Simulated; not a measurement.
## O on Ni(100): change of the work function

Aim: the work function of Ni(100) at several coverages of O (hollow site), and the dipole that each adsorbate carries.

Main program and level: unnamed code; plane-wave DFT, PBE, built-in PAW, in the first sound run; inputs show where later runs differ.

## (1) Starting point

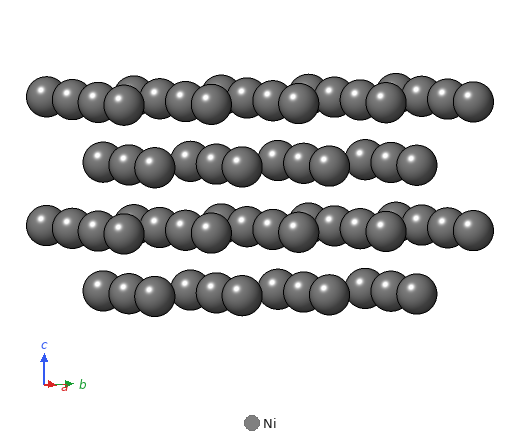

Start, viewed from the side, with the c axis up; nickel grey. 3×4×1 cells are drawn. Some periodic images of atoms are drawn too.

The cell holds 4 atoms: 4 Ni. Its edges and angles: a = 2.489 Å, b = 2.489 Å, c = 23.280 Å, α = 90.0°, β = 90.0°, γ = 90.0°. Vacuum lies along c.

## (2) The clean slab

The bare slab comes first, as the zero from which every change is counted. The two lowest layers are held at bulk places and the upper ones relax. The dipole correction removes the false field that a one-sided slab makes across the periodic vacuum, so each face gets a flat vacuum level of its own.

File input.yaml:

```yaml
crystal:
  lattice:
    - [2.4890158698, 0.0, 0.0]
    - [0.0, 2.4890158698, 0.0]
    - [0.0, 0.0, 23.28]
  atoms:
    - { symbol: Ni, position: [0.5, 0.5, 0.3865979381], spin: 0.7 }
    - { symbol: Ni, position: [0.0, 0.0, 0.4621993127], spin: 0.7 }
    - { symbol: Ni, position: [0.5, 0.5, 0.5378006873], spin: 0.7 }
    - { symbol: Ni, position: [0.0, 0.0, 0.6134020619], spin: 0.7 }
magnetization:
  spin_polarized: true
kpoints:
  mp_grid: { grid: [12, 12, 1] }
hamiltonian:
  xc: pbe
scf:
  occupations: { method: fermi_dirac, width: 0.1 }
  convergence: { dr2_threshold: 1.0e-08 }
efield:
  axis: 3
  dipole_correction: true
  ramp_position: 0.97
  ramp_width: 0.06
relax:
  f_tol: 0.02
  max_steps: 60
  constraints: [{ sites: [0, 1] }]
output:
  write_potential: true
  write_density: true
  volumetric_format: npy
```

Command:

```sh
$ dft run input.yaml --threads 4 --pin off --max-ram 12288MiB --backend cpu --events-out ev --progress --plain --runs-dir out
```

Numbers of over 12 decimals in the logs are rounded to 6 here.

The program printed:

```text
Engine: dft, aarch64-unknown-linux-gnu
Pseudopotentials: kind: paw
Pseudopotential: Ni, paw, valence charge 18, recommended cutoff 420 eV (normal), Ni.paw
Functional definition: PBE
  parameter kappa = 0.804
  parameter beta = 0.066725
  exchange = pbe_x(kappa = kappa, mu = beta*pi^2/3)
  correlation = pbe_c(beta = beta)
Crystal: 4 atoms, lattice volume = 144.224 Å³
Basis set: ecut = 420 eV, 2797 PW (Γ), exchange–correlation on 36×36×320 points (8 copies of the dense FFT grid, shifted against one another)
Bands: 45, of which v1, the nominal top of the filled ones, is band 36 counted from 1 (35 counted from 0)
Symmetry: 8 space group operations
k-points: 28 of 144
Non-local potential: Ni, projectors of the file, l = 0: 3, l = 1: 2, l = 2: 3, l = 3: 1
PAW form: soft (Blöchl's): semilocal exchange-correlation on the pseudo side does not see the compensation charge
PAW one-centre angular grid: Ni, 590 points (default); XC on 64 Gauss nodes
Initial density: superposition of atomic densities (neutral atoms: chi_scale 0, normalization atom)
Starting moments: Σ|m| = 2.8 μB on 4 of 4 sites
Initial wavefunctions: pseudopotential atomic-orbital guess
Functional: x = pbe(κ = 0.804, μ = 0.219515), c = pbe(β = 0.066725)
SCF iter   1: F=—  HF=-23353.273584 eV  |F-HF|=—  |Δ(HF+E_count)|=         —  Δρ=2.27e-2 (↑1.48e-2 ↓2.27e-2)  dr2=3.71e0  dr2_m=2.44e-1  M=2.982 μB ∫|m|=3.119 μB  β_m=1.00  ethr=3.10e-3  p=-0.000 e·Å  D=-6.64e-14 V/Å  ΔV_dip=0.00 eV  dr2_dipole=1.59e-8  V_vac-E_F(+/−)=7.12/7.12 eV  ⟨swp⟩=12.1  Hψ=13190  notcnv=0  defer=20
Mixer restart at iter 1: flushing history
efield: sawtooth ramp at fractional position 0.9700 (set: `efield.ramp_position`, or a place that a band, a saddle search or an elastic batch's reference lends), width 0.0600; the density the first Hamiltonian is built on has a dipole p = -0.000 e·Å; the dipole correction subtracts the counter field D = -6.64e-14 V/Å, which shifts the + side's vacuum level by +0.00 eV against the − side's; the planar-averaged density in the ramp window peaks in size at 2.1e-5 e/Å³
preconditioner: auto → LDOS  [metal: Δε(μ)=0.011 eV  Ē_g=6.947 eV  σ=0.100 eV  W_gap=0.03  n_scr=18 (ndim 8)  ℏωp=19.6 eV  f_vac=0.627  D(μ)=8.52/eV (n_scr^D=84)]
spin=Collinear: LDOS preconditioning applied to the charge; magnetization (m = ρ↑ − ρ↓) channel mixes plain (no charge-response kernel on spin).
SCF iter   2: F=—  HF=-23353.965802 eV  |F-HF|=—  |Δ(HF+E_count)|=   6.92e-1  Δρ=1.21e-2 (↑1.21e-2 ↓9.33e-3)  dr2=7.32e-1  dr2_m=5.55e-3  M=2.942 μB ∫|m|=3.205 μB  β_m=0.33  ethr=3.10e-3  p=-0.000 e·Å  D=-5.03e-4 V/Å  ΔV_dip=0.01 eV  dr2_dipole=3.44e-4  V_vac-E_F(+/−)=6.25/6.24 eV  ⟨swp⟩=2.6  Hψ=4391  notcnv=0  defer=71
density mixer auto → msr1: a metal under ldos (density of states about μ 3.98 of a free-electron gas's, 18 screened modes)
SCF iter   3: F=—  HF=-23355.551918 eV  |F-HF|=—  |Δ(HF+E_count)|=    1.59e0  Δρ=4.88e-3 (↑4.88e-3 ↓4.71e-3)  dr2=1.34e-1  dr2_m=2.77e-3  M=2.939 μB ∫|m|=3.247 μB  β_m=0.46  ethr=1.02e-3  p=0.000 e·Å  D=3.79e-5 V/Å  ΔV_dip=-0.00 eV  dr2_dipole=3.40e-4  V_vac-E_F(+/−)=5.73/5.73 eV  ⟨swp⟩=3.0  Hψ=4152  notcnv=0  defer=71
SCF iter   4: F=—  HF=-23356.854318 eV  |F-HF|=—  |Δ(HF+E_count)|=         —  Δρ=5.23e-3 (↑4.55e-3 ↓5.23e-3)  dr2=8.94e-2  dr2_m=2.31e-3  M=2.908 μB ∫|m|=3.268 μB  β_m=0.46  ethr=1.86e-4  p=0.000 e·Å  D=3.25e-4 V/Å  ΔV_dip=-0.01 eV  dr2_dipole=2.72e-4  V_vac-E_F(+/−)=5.25/5.26 eV  ⟨swp⟩=3.1  Hψ=4802  notcnv=0  defer=73
SCF iter   5: F=—  HF=-23357.159715 eV  |F-HF|=—  |Δ(HF+E_count)|=   3.05e-1  Δρ=4.07e-3 (↑1.37e-3 ↓4.07e-3)  dr2=2.79e-2  dr2_m=4.11e-3  M=2.834 μB ∫|m|=3.203 μB  β_m=0.73  ethr=1.24e-4  p=0.000 e·Å  D=4.54e-4 V/Å  ΔV_dip=-0.01 eV  dr2_dipole=8.32e-6  V_vac-E_F(+/−)=5.09/5.10 eV  ⟨swp⟩=2.2  Hψ=4058  notcnv=0  defer=82
SCF iter   6: F=—  HF=-23357.242206 eV  |F-HF|=—  |Δ(HF+E_count)|=   8.25e-2  Δρ=3.24e-3 (↑1.11e-3 ↓3.24e-3)  dr2=1.63e-2  dr2_m=1.92e-3  M=2.757 μB ∫|m|=3.129 μB  β_m=0.87  ethr=3.88e-5  p=0.000 e·Å  D=5.28e-6 V/Å  ΔV_dip=-0.00 eV  dr2_dipole=5.76e-6  V_vac-E_F(+/−)=4.96/4.96 eV  ⟨swp⟩=2.1  Hψ=4145  notcnv=0  defer=90
SCF iter   7: F=—  HF=-23357.242451 eV  |F-HF|=—  |Δ(HF+E_count)|=   2.45e-4  Δρ=1.82e-3 (↑1.56e-3 ↓1.82e-3)  dr2=9.87e-3  dr2_m=8.37e-5  M=2.755 μB ∫|m|=3.127 μB  β_m=0.66  ethr=2.26e-5  p=0.000 e·Å  D=3.27e-4 V/Å  ΔV_dip=-0.01 eV  dr2_dipole=7.54e-5  V_vac-E_F(+/−)=4.88/4.89 eV  ⟨swp⟩=2.4  Hψ=4725  notcnv=0  defer=98
SCF iter   8: F=—  HF=-23357.240247 eV  |F-HF|=—  |Δ(HF+E_count)|=   2.20e-3  Δρ=2.55e-4 (↑1.49e-4 ↓2.55e-4)  dr2=1.70e-4  dr2_m=2.56e-5  M=2.755 μB ∫|m|=3.126 μB  β_m=0.74  ethr=1.37e-5  p=-0.000 e·Å  D=-1.23e-5 V/Å  ΔV_dip=0.00 eV  dr2_dipole=2.02e-6  V_vac-E_F(+/−)=4.91/4.91 eV  ⟨swp⟩=2.0  Hψ=3863  notcnv=0  defer=95
SCF iter   9: F=—  HF=-23357.240285 eV  |F-HF|=—  |Δ(HF+E_count)|=   3.76e-5  Δρ=2.28e-4 (↑1.75e-4 ↓2.28e-4)  dr2=8.95e-5  dr2_m=2.42e-5  M=2.752 μB ∫|m|=3.123 μB  β_m=0.72  ethr=2.35e-7  p=0.000 e·Å  D=1.30e-4 V/Å  ΔV_dip=-0.00 eV  dr2_dipole=5.69e-6  V_vac-E_F(+/−)=4.89/4.89 eV  ⟨swp⟩=3.1  Hψ=5271  notcnv=0  defer=95
SCF iter  10: F=—  HF=-23357.240274 eV  |F-HF|=—  |Δ(HF+E_count)|=   1.09e-5  Δρ=1.36e-4 (↑1.03e-4 ↓1.36e-4)  dr2=4.25e-5  dr2_m=4.06e-6  M=2.751 μB ∫|m|=3.123 μB  β_m=0.67  ethr=1.24e-7  p=-0.000 e·Å  D=-5.54e-5 V/Å  ΔV_dip=0.00 eV  dr2_dipole=1.87e-7  V_vac-E_F(+/−)=4.88/4.88 eV  ⟨swp⟩=2.4  Hψ=4528  notcnv=0  defer=95
SCF iter  11: F=—  HF=-23357.240265 eV  |F-HF|=—  |Δ(HF+E_count)|=   9.06e-6  Δρ=4.36e-5 (↑3.22e-5 ↓4.36e-5)  dr2=6.02e-6  dr2_m=2.16e-7  M=2.751 μB ∫|m|=3.123 μB  β_m=0.74  ethr=5.90e-8  p=-0.000 e·Å  D=-1.22e-5 V/Å  ΔV_dip=0.00 eV  dr2_dipole=2.13e-7  V_vac-E_F(+/−)=4.88/4.88 eV  ⟨swp⟩=2.1  Hψ=3389  notcnv=0  defer=95
SCF iter  12: F=—  HF=-23357.240265 eV  |F-HF|=—  |Δ(HF+E_count)|=   8.11e-7  Δρ=7.83e-6 (↑5.13e-6 ↓7.83e-6)  dr2=2.13e-7  dr2_m=3.28e-8  M=2.751 μB ∫|m|=3.123 μB  β_m=0.71  ethr=8.36e-9  p=-0.000 e·Å  D=-6.07e-7 V/Å  ΔV_dip=0.00 eV  dr2_dipole=4.93e-9  V_vac-E_F(+/−)=4.88/4.88 eV  ⟨swp⟩=2.5  Hψ=4576  notcnv=0  defer=95
SCF iter  13: F=—  HF=-23357.240266 eV  |F-HF|=—  |Δ(HF+E_count)|=   2.53e-7  Δρ=4.72e-6 (↑3.25e-6 ↓4.72e-6)  dr2=1.06e-8  dr2_m=1.72e-8  M=2.751 μB ∫|m|=3.123 μB  β_m=0.85  ethr=2.96e-10  p=-0.000 e·Å  D=-1.92e-7 V/Å  ΔV_dip=0.00 eV  dr2_dipole=6.69e-11  V_vac-E_F(+/−)=4.88/4.88 eV  ⟨swp⟩=2.6  Hψ=4081  notcnv=0  defer=95
[...]
spin=Collinear: LDOS preconditioning applied to the charge; magnetization (m = ρ↑ − ρ↓) channel mixes plain (no charge-response kernel on spin).
SCF iter   2: F=—  HF=-23357.251606 eV  |F-HF|=—  |Δ(HF+E_count)|=   2.08e-3  Δρ=4.93e-4 (↑4.93e-4 ↓4.31e-4)  dr2=2.42e-3  dr2_m=1.26e-5  M=2.753 μB ∫|m|=3.125 μB  β_m=0.33  ethr=1.74e-5  p=0.001 e·Å  D=8.92e-4 V/Å  ΔV_dip=-0.02 eV  dr2_dipole=6.01e-4  V_vac-E_F(+/−)=4.85/4.87 eV  ⟨swp⟩=2.0  Hψ=4020  notcnv=0  defer=97
density mixer auto → msr1: a metal under ldos (density of states about μ 3.61 of a free-electron gas's, 18 screened modes)
SCF iter   3: F=—  HF=-23357.251435 eV  |F-HF|=—  |Δ(HF+E_count)|=   1.70e-4  Δρ=4.88e-4 (↑4.88e-4 ↓2.49e-4)  dr2=7.45e-4  dr2_m=9.23e-5  M=2.753 μB ∫|m|=3.125 μB  β_m=0.45  ethr=3.36e-6  p=0.001 e·Å  D=1.05e-3 V/Å  ΔV_dip=-0.02 eV  dr2_dipole=1.32e-4  V_vac-E_F(+/−)=4.85/4.87 eV  ⟨swp⟩=1.7  Hψ=2899  notcnv=0  defer=97
SCF iter   4: F=—  HF=-23357.251505 eV  |F-HF|=—  |Δ(HF+E_count)|=   7.03e-5  Δρ=2.40e-4 (↑2.32e-4 ↓2.40e-4)  dr2=9.17e-5  dr2_m=6.34e-5  M=2.751 μB ∫|m|=3.123 μB  β_m=0.53  ethr=1.03e-6  p=0.000 e·Å  D=5.67e-4 V/Å  ΔV_dip=-0.01 eV  dr2_dipole=1.16e-5  V_vac-E_F(+/−)=4.86/4.88 eV  ⟨swp⟩=1.7  Hψ=3009  notcnv=0  defer=97
SCF iter   5: F=—  HF=-23357.251553 eV  |F-HF|=—  |Δ(HF+E_count)|=   4.73e-5  Δρ=1.13e-4 (↑1.13e-4 ↓1.13e-4)  dr2=1.01e-5  dr2_m=1.59e-5  M=2.750 μB ∫|m|=3.121 μB  β_m=0.77  ethr=1.27e-7  p=0.000 e·Å  D=2.75e-4 V/Å  ΔV_dip=-0.01 eV  dr2_dipole=3.83e-6  V_vac-E_F(+/−)=4.88/4.88 eV  ⟨swp⟩=2.0  Hψ=4028  notcnv=0  defer=97
SCF iter   6: F=—  HF=-23357.251569 eV  |F-HF|=—  |Δ(HF+E_count)|=   1.68e-5  Δρ=7.85e-5 (↑5.67e-5 ↓7.85e-5)  dr2=3.06e-5  dr2_m=6.48e-7  M=2.749 μB ∫|m|=3.121 μB  β_m=0.66  ethr=1.40e-8  p=0.000 e·Å  D=1.79e-5 V/Å  ΔV_dip=-0.00 eV  dr2_dipole=5.26e-6  V_vac-E_F(+/−)=4.88/4.88 eV  ⟨swp⟩=2.9  Hψ=5168  notcnv=0  defer=97
SCF iter   7: F=—  HF=-23357.251567 eV  |F-HF|=—  |Δ(HF+E_count)|=   2.72e-6  Δρ=2.43e-5 (↑2.43e-5 ↓2.06e-5)  dr2=3.46e-6  dr2_m=1.90e-7  M=2.749 μB ∫|m|=3.120 μB  β_m=0.58  ethr=1.40e-8  p=0.000 e·Å  D=3.63e-5 V/Å  ΔV_dip=-0.00 eV  dr2_dipole=8.58e-7  V_vac-E_F(+/−)=4.88/4.88 eV  ⟨swp⟩=2.1  Hψ=4407  notcnv=0  defer=97
SCF iter   8: F=—  HF=-23357.251567 eV  |F-HF|=—  |Δ(HF+E_count)|=   1.71e-7  Δρ=1.64e-5 (↑7.45e-6 ↓1.64e-5)  dr2=4.31e-7  dr2_m=7.83e-8  M=2.749 μB ∫|m|=3.120 μB  β_m=0.56  ethr=4.80e-9  p=0.000 e·Å  D=4.07e-5 V/Å  ΔV_dip=-0.00 eV  dr2_dipole=1.86e-8  V_vac-E_F(+/−)=4.88/4.88 eV  ⟨swp⟩=2.3  Hψ=3810  notcnv=0  defer=97
SCF iter   9: F=—  HF=-23357.251567 eV  |F-HF|=—  |Δ(HF+E_count)|=   2.09e-7  Δρ=6.24e-6 (↑6.24e-6 ↓6.00e-6)  dr2=8.28e-8  dr2_m=2.06e-8  M=2.748 μB ∫|m|=3.120 μB  β_m=0.54  ethr=5.99e-10  p=0.000 e·Å  D=3.78e-5 V/Å  ΔV_dip=-0.00 eV  dr2_dipole=2.72e-9  V_vac-E_F(+/−)=4.88/4.88 eV  ⟨swp⟩=2.8  Hψ=4699  notcnv=0  defer=97
SCF iter  10: F=—  HF=-23357.251567 eV  |F-HF|=—  |Δ(HF+E_count)|=   6.34e-9  Δρ=4.09e-6 (↑1.47e-6 ↓4.09e-6)  dr2=1.12e-8  dr2_m=8.04e-9  M=2.748 μB ∫|m|=3.120 μB  β_m=0.58  ethr=1.15e-10  p=0.000 e·Å  D=4.37e-5 V/Å  ΔV_dip=-0.00 eV  dr2_dipole=1.51e-10  V_vac-E_F(+/−)=4.88/4.88 eV  ⟨swp⟩=2.6  Hψ=4378  notcnv=0  defer=97
SCF iter  11: F=—  HF=-23357.251567 eV  |F-HF|=—  |Δ(HF+E_count)|=   2.99e-8  Δρ=1.39e-6 (↑1.36e-6 ↓1.39e-6)  dr2=4.68e-9  dr2_m=1.47e-9  M=2.748 μB ∫|m|=3.120 μB  β_m=0.55  ethr=1.56e-11  p=0.000 e·Å  D=4.29e-5 V/Å  ΔV_dip=-0.00 eV  dr2_dipole=9.23e-10  V_vac-E_F(+/−)=4.88/4.88 eV  ⟨swp⟩=2.4  Hψ=4299  notcnv=0  defer=97
SCF iter  12: F=-23357.251567 eV  HF=-23357.251567 eV  |F-HF|=5.46e-10  |Δ(HF+E_count)|=  4.22e-10  Δρ=7.51e-7 (↑2.52e-7 ↓7.51e-7)  dr2=3.17e-9  dr2_m=1.71e-10  M=2.748 μB ∫|m|=3.120 μB  ethr=6.50e-12  p=0.000 e·Å  D=4.46e-5 V/Å  ΔV_dip=-0.00 eV  dr2_dipole=5.60e-10  V_vac-E_F(+/−)=4.88/4.88 eV  ⟨swp⟩=6.8  Hψ=16903  notcnv=0
SCF 3 converged in 12 iterations: F = -23357.251567 eV  dr2 = 3.17e-9
  greatest PAW one-centre occupation: 1.001 electrons in one spin orbital (limit 2), on the Ni atom at site 3 (counted from 0), in its partial waves of l = 1
relax step   3: F+E_penalty+E_count = -23357.25156682 eV  Δ(F+E_penalty+E_count) = -4.782e-3 eV  max|allowed force component| = 1.641e-2 eV/Å  Δτ_max = 0.0268 Å  (12 SCF iters, accepted)
NSCF: frozen V_eff on 28 k-points
the band table was solved once a step of the walk had ended and its energy, with any forces and stress, was formed, with the checks that follow a solve (14613 applications of the Hamiltonian). They found nothing against the state; the energy, forces and stress were not computed again (output.eigenvalues in the input reference)
WARN: The output density's exchange-correlation potential varies sharply where the density is thin. Do not read a vacuum level from v_tot or v_xc, or from such a field of the output density. On a cell that repeats whose density bears no net charge and no dipole along the vacuum's axis use v_es (v_loc + v_h of the components); under efield.dipole_correction with no amplitude use v_es + v_field, which holds any externa [...]
SCF converged after 12 iterations
Magnetization: 2.7484 μB (37.3742 up, 34.6258 down)
Absolute magnetization: 3.1226 μB (∫|ρ↑−ρ↓|, with the PAW one-centre terms)
Spin contamination: 0.0390 ħ² per cell (⟨S²⟩ above its minimum at these occupations)
Per-site moments (μB) at R_I (Å): [(0.762882, 1.026719), (0.693008, 1.026719), (0.696430, 1.007501), (0.757957, 1.007501)]
Free energy (F): -23357.251567 eV
Harris-Foulkes:  -23357.251567 eV  (|F-HF|=5.46e-10)
Internal energy: -23357.011351 eV  (E = F + TS)
E sigma→0 (E₀):  -23357.131459 eV
Entropy (-TS):   -0.240216 eV (-60.054 meV/atom)
Fermi energy:    2.140071 eV
Dipole field:    D = 0.000007 V/Å  (p = 0.000006 e·Å, saw-weighted, corrected)
Work function:   Φ+ = 4.8828 eV   Φ− = 4.8830 eV
Levels:          The Fermi level and band energies are counted from a zero that moves with the ramp; work functions are not
--- Per-component energies (eV) ---
  E_band       = -2276.906321
  E_kinetic    = 1125.839521
  E_local      = -160320.726058  (includes V_loc(G=0)·N_el)
  E_nonlocal   = 2550.732742
  E_hartree    = 78456.156364
  E_xc         = -335.347096
  E_vxc        = -432.080370  (∫ρ·V_xc dr)
  E_paw        = -6525.524441  (= ΣΔE_a)
  E_vpaw       = -2112.983663  (= ΣTr[D̂ρ^β])
  E_aug_tail   = 0.002110  (compensation charges beyond the density's cutoff)
  E_efield     = 0.000000  (sawtooth field / dipole correction)
  E_vefield    = 0.000003  (∫n·V_field dr)
  E_ewald      = 61691.855507
  E_smearing   = -0.240216  (= −TS)
  E_closure    = 0.000000  (closes the sum)
  Σ components = -23357.251567   (vs F -23357.251567, Δ=0.00e0)
--- Forces (eV/Å), atoms counted from 1 ---
  atom   1  Ni    -0.00000000     0.00000000     0.33191270
  atom   2  Ni    -0.00000000     0.00000000    -0.32933477
  atom   3  Ni    -0.00000000     0.00000000    -0.01641471
  atom   4  Ni     0.00000000     0.00000000     0.01384867
  max |Σ_I F_I| component: 1.19e-5 eV/Å
--- Band table (eV; the first three rows and the last of 56) ---
  k-point 0 ↑: bands = [... 32 lower, 1.1728, 1.2119, 1.2119, 1.4613, 1.5649, 1.5845, 1.5845, 2.2601, ... 5 higher]
  k-point 1 ↑: bands = [... 32 lower, 0.9720, 1.0134, 1.3137, 1.3535, 1.3948, 1.5289, 1.6083, 2.6289, ... 5 higher]
  k-point 2 ↑: bands = [... 32 lower, 0.8601, 0.8667, 1.2735, 1.3092, 1.4367, 1.5181, 1.6057, 3.3597, ... 5 higher]
  k-point 27 ↓: bands = [... 32 lower, 2.4956, 2.5557, 2.7827, 2.8183, 5.6265, 5.6265, 8.0826, 8.0826, ... 5 higher]
--- Relaxed structure (3 steps of the walk, 3 accepted, 0 SCFs on fresh bases) ---
  F+E_penalty+E_count = -23357.25156682 eV   max|allowed force component| = 1.641e-2 eV/Å
  atoms:
    - { symbol: Ni, position: [0.5, 0.5, 0.386598] }
    - { symbol: Ni, position: [0.0, 0.0, 0.4621993127] }
    - { symbol: Ni, position: [0.5, 0.5, 0.538752] }
    - { symbol: Ni, position: [0, 0.0, 0.611496] }
```

It took 44 s on 4 threads of Arm Neoverse V1, shared host; peak memory 0.6 GiB; 2.9 min of CPU time.

The steps of the relaxation:

| step | energy less that of the first step (eV) | largest force component (eV/Å) |
| --- | --- | --- |
| 1 | 0.0000 | 0.3940 |
| 2 | -0.0065 | 0.2673 |
| 3 | -0.0113 | 0.0164 |

Forces are held to the 8 operations that the run works with; a distortion that breaks them can't arise in this run.

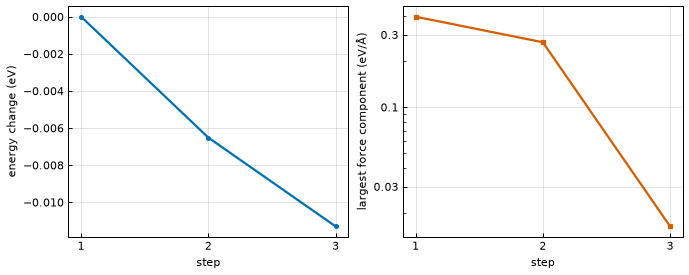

Energy and largest force along the relaxation.

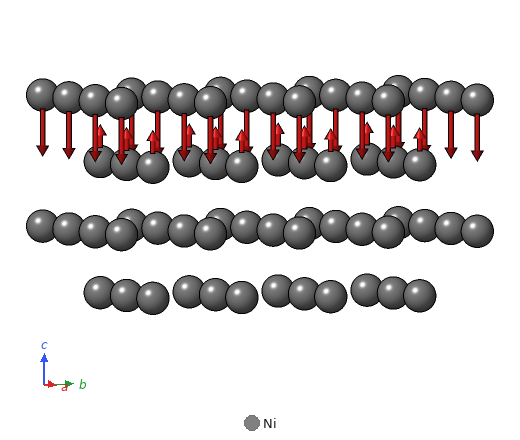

Displacements in the relaxation, exaggerated; the longest in the cell stands for 0.04 Å. 3×4×1 cells are drawn. Some periodic images of atoms are drawn too.

The atoms that moved most (Å):

| atom | dx | dy | dz | length |
| --- | --- | --- | --- | --- |
| Ni4 | 0.000 | 0.000 | -0.044 | 0.044 |
| Ni3 | 0.000 | 0.000 | 0.022 | 0.022 |

This step gave:

```
energy at zero smearing   : -23357.1315 eV
total moment              : 2.748 μB
site moments              : 0.7629, 0.6930, 0.6964, 0.7580 μB
work function, upper face : 4.883 eV
dipole along the normal   : 5.64e-6 e·Å
```

Running mean over 1.76 Å of the planar mean; the ramp of the sawtooth is left out. Electron's electrostatic potential energy less the Fermi level against z:

| z (Å) | electron's electrostatic potential energy less the Fermi level (eV) |
| --- | --- |
| 3 | 4.88 |
| 4 | 4.88 |
| 5 | 4.88 |
| 6 | 4.84 |
| 7 | 4.38 |
| 8 | -1.70 |
| 9 | -9.86 |
| 10 | -10.3 |
| 11 | -10.3 |
| 12 | -10.2 |
| 13 | -10.9 |
| 14 | -10.5 |
| 15 | -4.60 |
| 16 | 3.97 |
| 17 | 4.81 |
| 18 | 4.88 |
| 19 | 4.88 |
| 20 | 4.88 |

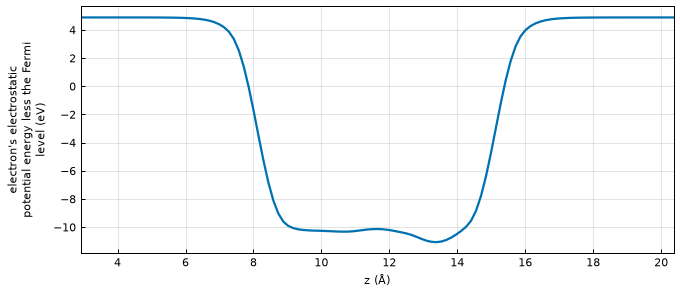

Electron's electrostatic potential energy less the Fermi level, plotted against z.

Site moment by atom:

| atom | site moment (μB) |
| --- | --- |
| Ni1 | 0.763 |
| Ni2 | 0.693 |
| Ni3 | 0.696 |
| Ni4 | 0.758 |

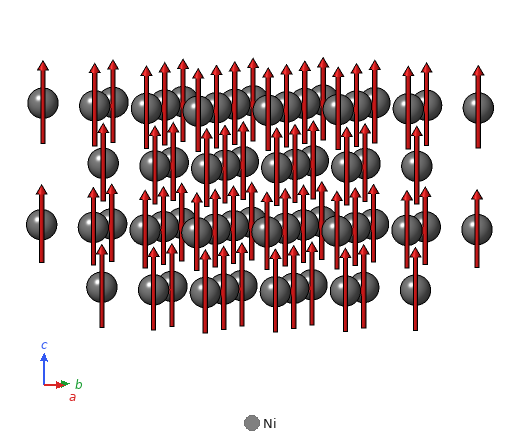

Site moment as arrows, the longest 0.763 μB. Up and down stand for the sign. Arrows give size and sign along the axis of quantisation, drawn up and down the page. 3×4×1 cells are drawn. Some periodic images of atoms are drawn too.

The relaxation took 3 steps and lowered the energy by 0.011 eV; the largest force on the free atoms ends at 0.016 eV/Å.

The work function of the upper face is 4.88 eV.

(Part 1 of 6 ends here.)

[Logs are printed without paths, hosts, clocks, repeated set-up lines and the standing remarks that a program may print on its own settings, such as how far it seeks lower states.]

[Hosts, paths, dates, database ids (printed as entryN), source tags and the programs' standing remarks are cut or masked in the printed files.]

[Maps of the electrostatic potential energy from the program leave out the sawtooth potential of an applied field or a dipole correction, so their vacuum need not be flat; planar profiles and work functions include it.]
